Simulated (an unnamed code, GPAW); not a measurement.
# A Li chain with one Cl atom in line: relaxation, then transmission at several levels, part 4 of 4

Aim: the conductance of a Li chain with one Cl atom in line after relaxation, and whether geometry, basis or functional moves it most.

GPAW 26.7.0 and the unnamed code; unnamed-code plane waves; relaxation of the junction with the lead ends held (the session's first sound run).

So far, transmission at the Fermi level (one spin): step 3 (plane-wave reference (PBE)) 0.0151; step 5 (GPAW, szp: basis = "szp(dzp)", PBE, GPAW) 0.00239; step 6 (GPAW, sz: basis = "sz(dzp)", PBE, GPAW) 0.0241; step 7 (RPBE in the dzp basis: xc = "RPBE") 0.00257; step 8 (without the relaxation: geometry = "as built", PBE, GPAW) 0.00578.

## 10. The levels side by side (continued)

Transmission, zone mean, sum over the listed spins against energy, zero at the Fermi level:

```csv
energy (eV),pw-pbe,dzp,szp,sz,dzp-RPBE,asbuilt
-2.000,0,4.9e-19,9.8e-24,7.6e-25,5.4e-19,4.4e-17
-1.500,0,5.3e-19,2.0e-24,1.6e-21,5.8e-19,3.3e-17
-1.000,0,-1.5e-17,6.9e-19,5.3e-5,-1.7e-17,1.3e-17
-0.500,0.00264,9.5e-4,6.4e-4,0.0157,8.3e-4,0.00347
0.000,0.0151,0.00304,0.00239,0.0241,0.00257,0.00578
0.500,0.0164,0.00373,0.00268,0.0200,0.00327,0.00517
1.000,0.0389,0.0119,0.00843,0.0360,0.0106,0.00590
1.200,0.0534,0.0215,0.0165,0.0530,0.0193,0.00645
1.500,0.00194,0.0698,0.0582,0.112,0.0627,0.00800
1.750,0.00524,0.193,0.171,0.256,0.190,0.00986
1.800,0.00745,0.181,0.182,0.308,0.185,0.0102
2.000,0.0238,0.0572,0.0868,0.643,0.0626,0.0103
```

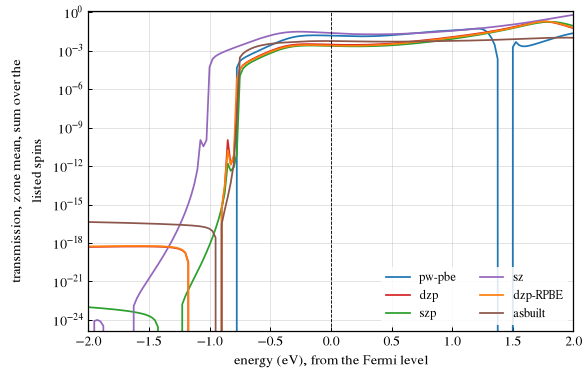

Transmission, zone mean, sum over the listed spins, plotted against energy.

## 11. Other settings

One more run, with changed settings.

This step: GPAW LCAO, PAW setups; Landauer transmission from Green's functions with principal layers (ASE), zero bias (GPAW 26.7.0).

run.py

```python
import json
import numpy as np
from ase import Atoms
from ase.transport.calculators import TransportCalculator
from gpaw import GPAW, FermiDirac
from gpaw.lcao.tools import get_lcao_hamiltonian
from scipy.linalg import eigh

# The junction with lead layers at both ends, along the third cell vector
device = Atoms(
    ['Li', 'Li', 'Li', 'Li', 'Li', 'Li', 'Cl', 'Li', 'Li', 'Li', 'Li', 'Li', 'Li'],
    positions=[
        [4.50000, 4.50000, 1.47500],
        [4.50000, 4.50000, 4.42500],
        [4.50000, 4.50000, 7.37500],
        [4.50000, 4.50000, 10.32500],
        [5.36174, 2.79135, 12.70169],
        [4.63046, 4.17266, 15.42238],
        [4.42420, 4.55654, 17.57880],
        [4.43679, 4.53481, 19.77704],
        [4.41984, 4.57476, 23.16430],
        [4.50000, 4.50000, 26.62260],
        [4.50000, 4.50000, 29.57260],
        [4.50000, 4.50000, 32.52260],
        [4.50000, 4.50000, 35.47260]],
    cell=[[9.0, 0.0, 0.0], [0.0, 9.0, 0.0], [0.0, 0.0, 36.9476]],
    pbc=True)

# One principal layer of the lead: the first 3 atoms of the device
lead = Atoms(
    ['Li', 'Li', 'Li'],
    positions=[
        [4.50000, 4.50000, 1.47500],
        [4.50000, 4.50000, 4.42500],
        [4.50000, 4.50000, 7.37500]],
    cell=[[9.0, 0.0, 0.0], [0.0, 9.0, 0.0], [0.0, 0.0, 7.965]],
    pbc=True)

settings = dict(mode='lcao', basis='dzp', xc='PBE', h=0.2,
                occupations=FermiDirac(0.1), maxiter=60,
                mixer=dict(beta=0.1, nmaxold=8, weight=100.0),
                convergence=dict(density=0.0001))
energies = np.arange(-2, 2 + 1e-9, 0.025)
eta = 0.0001
n1, n2 = 1, 1
# k and -k transmit alike, so half of the mesh across the current serves
mesh = [(i, j) for i in range(n1) for j in range(n2) if (i, j) <= (-i % n1, -j % n2)]
weights = np.array([1 if (i, j) == (-i % n1, -j % n2) else 2 for i, j in mesh]) / (n1 * n2)

# [... helper functions left out ...]
fermi_lead = ground_state(lead, (1, 1, 13), 'lead.txt')
fermi_device = ground_state(device, (1, 1, 2), 'device.txt')
# [... loop over the mesh left out, but for ...]
        # Shift the lead onto the potential of the device's first layer
        shift = ((H[:, 0, 0] - H0[:, 0, 0]) / S0[0, 0]).real.mean()
# [...]
kT = 8.617333e-5 * 300
bias = [0.1, 0.2, 0.5, 1.0, 1.5, 2.0]
# [... integrals and printing left out ...]
```

On the command line:

```bash
$ OMP_NUM_THREADS=1 OPENBLAS_NUM_THREADS=1 python run.py
```

What it wrote:

```text
basis functions: device 73, principal layer 15
Fermi level: lead -2.6626 eV, device -2.5755 eV; lead shifted by 0.2841 eV
largest coupling past the next layer 3.44e-05 eV, largest misfit of the first layer 0.710 eV
  E-E_F (eV)   T (one spin)  channels
    -2.000    5.6109e-18    0.0000
    -1.975    5.6443e-18    0.0000
    -1.950    5.6767e-18    0.0000
    -1.925    5.7080e-18    0.0000
    -1.900    5.7380e-18    0.0000
    -1.875    5.7667e-18    0.0000
    -1.850    5.7938e-18    0.0000
    -1.825    5.8192e-18    0.0000
    -1.800    5.8426e-18    0.0000
    -1.775    5.8639e-18    0.0000
    -1.750    5.8826e-18    0.0000
    -1.725    5.8985e-18    0.0000
    -1.700    5.9111e-18    0.0000
    -1.675    5.9199e-18    0.0000
    -1.650    5.9243e-18    0.0000
    -1.625    5.9237e-18    0.0000
[...]
1.825    5.5443e-02    1.0000
     1.850    4.6763e-02    1.0000
     1.875    4.0195e-02    1.0000
     1.900    3.5199e-02    1.0000
     1.925    3.1380e-02    1.0000
     1.950    2.8452e-02    1.0000
     1.975    2.6205e-02    1.0000
     2.000    2.4489e-02    1.0000
conductance at 300 K: 0.0057823 G0 a cell; thermopower 12.65 uV/K
current from the zero-bias T(E) at 0.1 V: 0.042658 uA
current from the zero-bias T(E) at 0.2 V: 0.074189 uA
current from the zero-bias T(E) at 0.5 V: 0.11035 uA
current from the zero-bias T(E) at 1.0 V: 0.17648 uA
current from the zero-bias T(E) at 1.5 V: 0.30629 uA
current from the zero-bias T(E) at 2.0 V: 0.38952 uA
```

Hardware: 1 thread of Arm Neoverse V2, shared host.

The run finished. A setting was moved off its sound value on purpose, so it serves as a test and not as the result.

The fault put into the input: a lead period that doesn't match its atoms (period = 7.965).

Side by side:

```csv
quantity,this run,sound run,difference
conductance (G₀),0.0057823,0.0030441,0.00274
largest coupling past the next principal layer (eV),3.443e-5,1.280e-8,3.4e-5
largest misfit of the first principal layer (eV),0.71028,0.037706,0.673
shift that aligns the lead (eV),0.28413,2.122e-4,0.284
transmission at the Fermi level (one spin),0.0066057,0.0030382,0.00357
```

One result that differs is the largest misfit of the first principal layer, 0.710 eV against 0.0377 eV.

## 12. Outcome

```yaml
conductance: 0.00304 G₀
transmission_at_the_fermi_level_mean_of_the_spins: 0.00304
thermopower: 3.70 μV/K
open_channels_of_the_lead_there: 1
```

**Reading.** In the dzp basis the junction conducts 0.00304 G₀ at 300 K, with T = 0.00304 a spin at the Fermi level; no smaller basis tried comes within 10 % of that conductance. Relaxation moved atoms by up to 2.0 Å and took the conductance from 0.00576 to 0.00304 G₀, as a ratio a smaller change than the step from dzp to the minimal basis. Plane waves (PBE) give T = 0.0151 there. The junction is in the tunnelling regime at the Fermi level. Measured against the first run (pw-pbe), the nearest curve is that of asbuilt (r.m.s. 0.014) and the farthest that of sz (0.12). Moves of this size go well beyond a change of bond lengths: the free chain atoms or the scatterer took up a new arrangement, and the name in the title describes the start. The leads kept an estimated spacing and the cell its length, so the junction may be under some tension or compression. The run had no spin polarisation, so a magnetic state, which chains and small molecules with open shells often have, wasn't tested. An evenly spaced straight chain is an idealisation: free chains tend to dimerise, zigzag or, where a band edge lies near the Fermi level, turn magnetic. The currents use the zero-bias T(E) throughout, which holds only while the bias is small against the distance to the nearest feature.

[Logs are printed without paths, hosts, clocks, repeated set-up lines and the standing remarks that a program may print on its own settings, such as how far it seeks lower states.]

[Hosts, paths, dates, database ids (printed as entryN), source tags and the programs' standing remarks are cut or masked in the printed files.]
